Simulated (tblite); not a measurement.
**Geometry relaxation, with input and output: C$_{3}$H$_{9}$ClO$_{2}$Si$_{2}$ (part 1 of 2)**

System: C$_{3}$H$_{9}$ClO$_{2}$Si$_{2}$.
Method: GFN2-xTB geometry optimisation, gas phase (tblite 0.8.0).

It belongs to a series of runs on one base structure; here: H on Si replaced by CH2Cl.

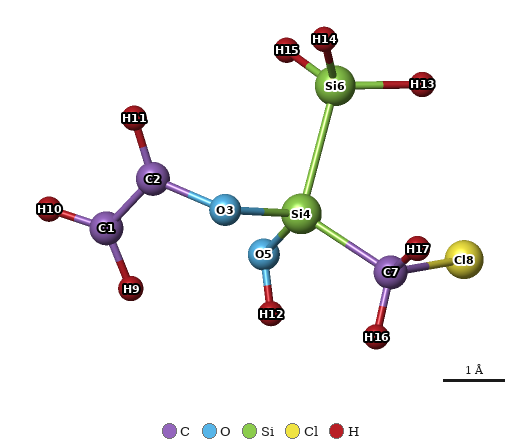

**Figure 1.** The structure as given in the input (ball-and-stick view, seen on its broad side; atoms are numbered from 1 in the order of the input).

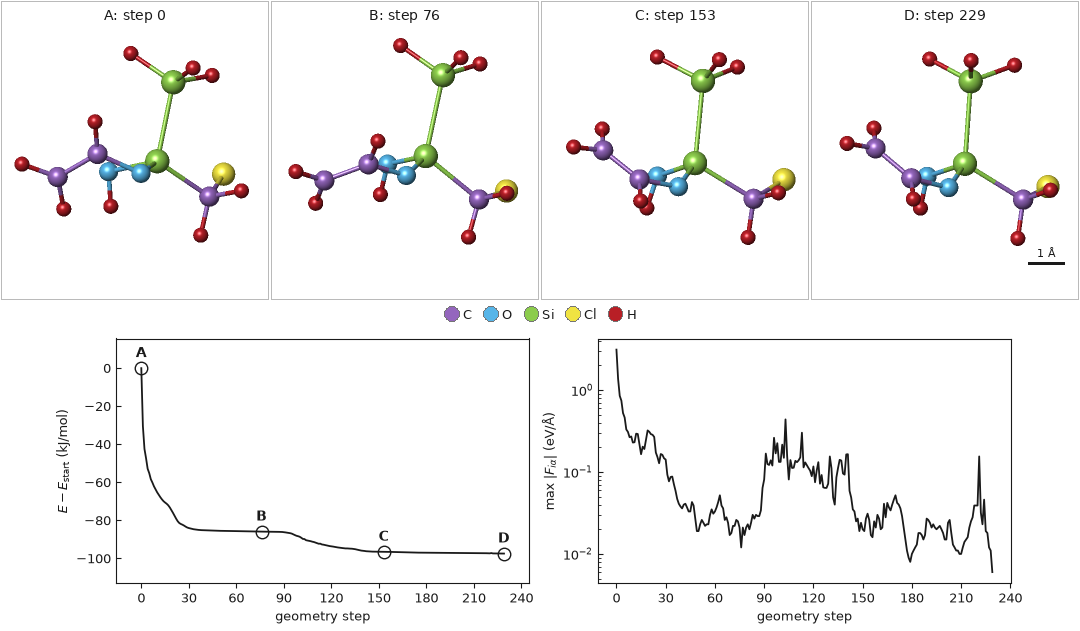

**Figure 2.** Frames of the relaxation (ball-and-stick view, seen at a tilt) above the curves, on which the letters mark them (steps are counted from 0).

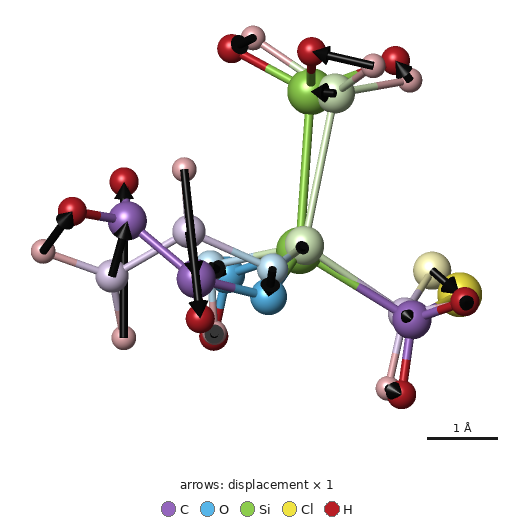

**Figure 3.** Start (faint) and end (solid) with the displacements as black arrows, at true length (ball-and-stick view, seen at a tilt). The two geometries are laid on each other by the best rigid fit. The energy falls by 97.4 kJ/mol in 229 geometry steps. Largest force component: 3.1 eV/Å at the start, 0.006 eV/Å at the end. H9 moves most after the best rigid fit: 2.25 Å. Largest moves by element: H 2.25 Å, C 0.85 Å, O 0.57 Å, Cl 0.57 Å, Si 0.39 Å. Distances before and after: Si4–O5 1.745 → 1.628 Å, O3–Si4 1.750 → 1.646 Å, Si4–C7 1.845 → 1.915 Å, Si4–Si6 2.241 → 2.299 Å. Among the angles that change: Si4–O5–H12 105.1° → 124.3°, O3–Si4–C7 113.8° → 97.2°, C2–O3–Si4 114.9° → 131.3°. (Atoms are counted from 1 in the order of the input.)

The input that produced these results follows, with the program's output.

**Input file**
```
{"job": {"kind": "relax", "xc": "GFN2-xTB", "basis": "xTB"}, "charge": 0, "multiplicity": 1}
C      2.801300    -0.208300    -0.189000
C      1.960000     0.774800    -0.560100
O      0.797200     0.383700    -1.188900
Si    -0.442100    -0.243000    -0.124000
O      0.249800    -1.393400     0.990900
Si    -1.157600     1.497600     1.092900
C     -1.851000    -1.041400    -1.008900
Cl    -3.066600    -1.442400     0.243400
H      2.475900    -1.222100    -0.427500
H      3.731800    -0.002400     0.323400
H      2.190700     1.805400    -0.358300
H      0.207000    -2.266600     0.521000
H     -2.595500     1.289300     1.357000
H     -1.050400     2.704600     0.248500
H     -0.384200     1.685800     2.312300
H     -1.534900    -1.960700    -1.525200
H     -2.338500    -0.348800    -1.717500
```

The first line tells a small driver script what to run in tblite; the rest is the geometry in Å.

Command:
```bash
OMP_NUM_THREADS=1 python <driver script> task.json out
```

**Log**
```
step      E/eV     max force
  0    -739.28832    3.314
  1    -739.60420    1.707
  2    -739.72848    1.064
  3    -739.77902    0.898
  4    -739.83606    0.660
  5    -739.86000    0.598
  6    -739.89292    0.405
  7    -739.91130    0.385
  8    -739.93194    0.321
  9    -739.94882    0.342
 10    -739.96439    0.300
 11    -739.97809    0.284
 12    -739.99087    0.295
 13    -740.00255    0.292
 14    -740.01257    0.222
 15    -740.02005    0.224
 16    -740.02666    0.230
 17    -740.03517    0.226
 18    -740.04701    0.310
 19    -740.06128    0.394
 20    -740.07636    0.364
 21    -740.09258    0.331
 22    -740.10823    0.332
 23    -740.12225    0.317
 24    -740.13196    0.206
 25    -740.13708    0.160
 26    -740.14100    0.172
 27    -740.14580    0.250
 28    -740.15141    0.223
 29    -740.15616    0.165
 30    -740.15912    0.154
 31    -740.16125    0.107
 32    -740.16322    0.105
 33    -740.16551    0.090
 34    -740.16683    0.098
 35    -740.16799    0.086
 36    -740.16903    0.071
 37    -740.16991    0.057
 38    -740.17045    0.059
 39    -740.17080    0.049
 40    -740.17113    0.040
 41    -740.17156    0.050
 42    -740.17207    0.049
 43    -740.17257    0.041
 44    -740.17295    0.042
 45    -740.17326    0.036
 46    -740.17355    0.044
 47    -740.17383    0.040
 48    -740.17403    0.028
 49    -740.17415    0.024
 50    -740.17424    0.022
 51    -740.17433    0.025
 52    -740.17445    0.029
 53    -740.17459    0.032
 54    -740.17475    0.029
 55    -740.17492    0.029
 56    -740.17509    0.027
 57    -740.17524    0.036
 58    -740.17541    0.041
 59    -740.17557    0.037
 60    -740.17574    0.033
 61    -740.17594    0.037
 62    -740.17623    0.058
 63    -740.17660    0.069
 64    -740.17695    0.052
 65    -740.17718    0.037
 66    -740.17732    0.028
 67    -740.17745    0.030
 68    -740.17757    0.026
 69    -740.17771    0.021
 70    -740.17780    0.026
 71    -740.17787    0.028
 72    -740.17798    0.028
 73    -740.17816    0.034
 74    -740.17836    0.029
 75    -740.17849    0.021
 76    -740.17854    0.016
 77    -740.17860    0.023
 78    -740.17867    0.021
 79    -740.17877    0.024
 80    -740.17885    0.023
 81    -740.17892    0.020
 82    -740.17900    0.028
 83    -740.17916    0.033
 84    -740.17938    0.031
 85    -740.17959    0.032
 86    -740.17973    0.031
 87    -740.17987    0.033
 88    -740.18010    0.041
 89    -740.18053    0.073
 90    -740.18133    0.097
 91    -740.18273    0.198
 92    -740.18417    0.152
 93    -740.18555    0.136
 94    -740.18705    0.173
 95    -740.18937    0.134
 96    -740.19367    0.280
 97    -740.19753    0.178
 98    -740.20127    0.261
 99    -740.20349    0.142
100    -740.20651    0.190
101    -740.21184    0.234
102    -740.21828    0.163
103    -740.21900    0.551
104    -740.22527    0.241
105    -740.22708    0.118
106    -740.22907    0.151
107    -740.23079    0.137
108    -740.23341    0.129
109    -740.23526    0.157
110    -740.23843    0.146
111    -740.24161    0.179
112    -740.24454    0.174
113    -740.24412    0.328
114    -740.24835    0.136
115    -740.24961    0.173
116    -740.25154    0.173
117    -740.25361    0.151
118    -740.25517    0.144
119    -740.25740    0.097
120    -740.25842    0.135
121    -740.25989    0.094
122    -740.26158    0.126
123    -740.26349    0.139
124    -740.26461    0.094
125    -740.26590    0.102
126    -740.26708    0.079
127    -740.26807    0.087
128    -740.26913    0.081
129    -740.27005    0.077
130    -740.26997    0.167
131    -740.27089    0.128
132    -740.27124    0.065
133    -740.27164    0.045
134    -740.27290    0.106
135    -740.27414    0.156
136    -740.27629    0.157
137    -740.27804    0.157
138    -740.28013    0.139
139    -740.28196    0.142
140    -740.28280    0.177
141    -740.28393    0.221
142    -740.28532    0.071
143    -740.28595    0.066
144    -740.28686    0.044
145    -740.28716    0.034
146    -740.28745    0.029
147    -740.28755    0.030
148    -740.28766    0.022
149    -740.28778    0.024
150    -740.28794    0.024
151    -740.28812    0.027
152    -740.28833    0.038
153    -740.28852    0.036
154    -740.28867    0.029
155    -740.28879    0.024
156    -740.28889    0.023
157    -740.28899    0.031
158    -740.28913    0.024
159    -740.28939    0.031
160    -740.28967    0.028
161    -740.28988    0.026
162    -740.29004    0.029
163    -740.29017    0.051
164    -740.29031    0.035
165    -740.29048    0.061
166    -740.29069    0.053
167    -740.29098    0.042
168    -740.29130    0.042
169    -740.29170    0.049
170    -740.29202    0.056
171    -740.29228    0.050
172    -740.29251    0.056
173    -740.29274    0.048
174    -740.29289    0.031
175    -740.29298    0.021
176    -740.29303    0.018
177    -740.29307    0.013
178    -740.29310    0.011
179    -740.29311    0.011
180    -740.29313    0.013
181    -740.29316    0.013
182    -740.29321    0.014
183    -740.29326    0.016
184    -740.29331    0.022
185    -740.29336    0.021
186    -740.29342    0.021
187    -740.29350    0.019
188    -740.29362    0.021
189    -740.29375    0.036
190    -740.29389    0.036
191    -740.29401    0.027
192    -740.29410    0.025
193    -740.29419    0.024
194    -740.29430    0.023
195    -740.29444    0.022
196    -740.29457    0.024
197    -740.29470    0.023
198    -740.29482    0.024
199    -740.29491    0.023
200    -740.29500    0.019
201    -740.29509    0.020
202    -740.29517    0.026
203    -740.29522    0.028
204    -740.29526    0.020
205    -740.29529    0.016
206    -740.29531    0.013
207    -740.29535    0.011
208    -740.29537    0.011
209    -740.29540    0.012
210    -740.29542    0.012
211    -740.29546    0.012
212    -740.29550    0.016
213    -740.29555    0.018
214    -740.29561    0.021
215    -740.29570    0.026
216    -740.29582    0.029
217    -740.29599    0.031
218    -740.29621    0.045
219    -740.29648    0.046
220    -740.29682    0.054
221    -740.29529    0.157
222    -740.29722    0.038
223    -740.29740    0.028
224    -740.29760    0.051
225    -740.29776    0.021
226    -740.29782    0.021
227    -740.29793    0.013
228    -740.29796    0.012
229    -740.29799    0.009
```

**Trajectory as extended XYZ (Å, eV, eV/Å), 13 of the 230 frames kept, from step=0 to step=229**
```
17
Properties=species:S:1:pos:R:3:forces:R:3 step=0 energy=-739.28832
C     2.8013   -0.2083   -0.1890   -0.7440   0.8680  -0.3760
C     1.9600    0.7748   -0.5601    0.8570  -2.2640   0.2250
O     0.7972    0.3837   -1.1889   -1.1110  -0.0840   1.2730
Si   -0.4421   -0.2430   -0.1240    3.1230   0.0000   1.1080
O     0.2498   -1.3934    0.9909   -1.1200   0.0590  -2.7130
Si   -1.1576    1.4976    1.0929   -0.5230   0.5900   0.2190
C    -1.8510   -1.0414   -1.0089   -0.5990  -0.4470  -1.1670
Cl   -3.0666   -1.4424    0.2434    0.1750  -0.1230  -0.3160
H     2.4759   -1.2221   -0.4275    0.5500   0.4080   0.3070
H     3.7318   -0.0024    0.3234   -0.2560  -0.2120  -0.2430
H     2.1907    1.8054   -0.3583   -0.4920   0.2250  -0.2680
H     0.2070   -2.2666    0.5210    0.3010   0.9180   1.0980
H    -2.5955    1.2893    1.3570    0.2030   0.2320   0.1540
H    -1.0504    2.7046    0.2485   -0.0200   0.0160   0.2170
H    -0.3842    1.6858    2.3123   -0.0420   0.1260   0.1330
H    -1.5349   -1.9607   -1.5252   -0.5200   0.2350   0.0760
H    -2.3385   -0.3488   -1.7175    0.2190  -0.5470   0.2750
17
Properties=species:S:1:pos:R:3:forces:R:3 step=19 energy=-740.06128
C     2.8899   -0.2491   -0.2489   -0.0740   0.0820   0.0320
C     1.9555    0.6080   -0.6145   -0.0410   0.1040  -0.1410
O     0.7258    0.2609   -1.0937    0.0490  -0.1200   0.2560
Si   -0.4504   -0.2225   -0.0438   -0.1990  -0.0340  -0.0040
O     0.1465   -1.3577    0.9657   -0.0980   0.0220  -0.0320
Si   -1.2230    1.5633    1.2017    0.0730  -0.0680   0.0050
C    -1.8095   -1.0482   -1.1227    0.0860   0.0700  -0.1280
Cl   -3.0886   -1.5623    0.0025   -0.0530  -0.0850   0.0640
H     2.7028   -1.3158   -0.2908    0.2410   0.3100   0.0300
H     3.8345    0.1342    0.1135   -0.1840  -0.3220  -0.1120
H     2.0943    1.6844   -0.5511    0.0200  -0.0970  -0.0690
H     0.2062   -2.2803    0.7164    0.0040   0.0650   0.0800
H    -2.6311    1.4888    1.5766   -0.0910  -0.0940  -0.0090
H    -1.0866    2.8049    0.4372    0.0190   0.0970  -0.1120
H    -0.4767    1.8172    2.4332    0.0880  -0.0640   0.0830
H    -1.4976   -1.9400   -1.6703    0.0220   0.1070   0.0720
H    -2.2989   -0.3737   -1.8207    0.1390   0.0260  -0.0150
17
Properties=species:S:1:pos:R:3:forces:R:3 step=38 energy=-740.17045
C     2.9686   -0.2215   -0.3487    0.0030   0.0040   0.0250
C     1.9413    0.5297   -0.6978    0.0170  -0.0130  -0.0260
O     0.6981    0.0495   -0.9289    0.0020   0.0160   0.0180
Si   -0.5599   -0.2301    0.0845   -0.0070  -0.0120  -0.0150
O    -0.1912   -1.3252    1.2286    0.0410   0.0260   0.0330
Si   -1.2531    1.5865    1.3084   -0.0120  -0.0010  -0.0010
C    -1.7567   -1.0033   -1.1955   -0.0100   0.0010  -0.0070
Cl   -3.1613   -1.6946   -0.3440   -0.0150  -0.0120   0.0050
H     2.8599   -1.2798   -0.1867    0.0070   0.0190  -0.0180
H     3.9462    0.2033   -0.2191   -0.0140  -0.0040   0.0030
H     2.0308    1.5988   -0.8554    0.0060   0.0090  -0.0140
H     0.1340   -2.2028    1.0352   -0.0210  -0.0350   0.0130
H    -2.6622    1.5009    1.6998    0.0270   0.0030  -0.0010
H    -1.0938    2.8358    0.5467   -0.0070  -0.0200   0.0010
H    -0.4495    1.7634    2.5237   -0.0170   0.0000   0.0030
H    -1.2987   -1.8154   -1.7589   -0.0340   0.0020  -0.0070
H    -2.1594   -0.2834   -1.9020    0.0350   0.0180  -0.0120
```

The GFN2-xTB geometry optimisation behind this (17 atoms in its input) needed 2.2 s on one thread of Arm Neoverse V1, with a peak memory of 0.18 GiB. The host was shared with other jobs.
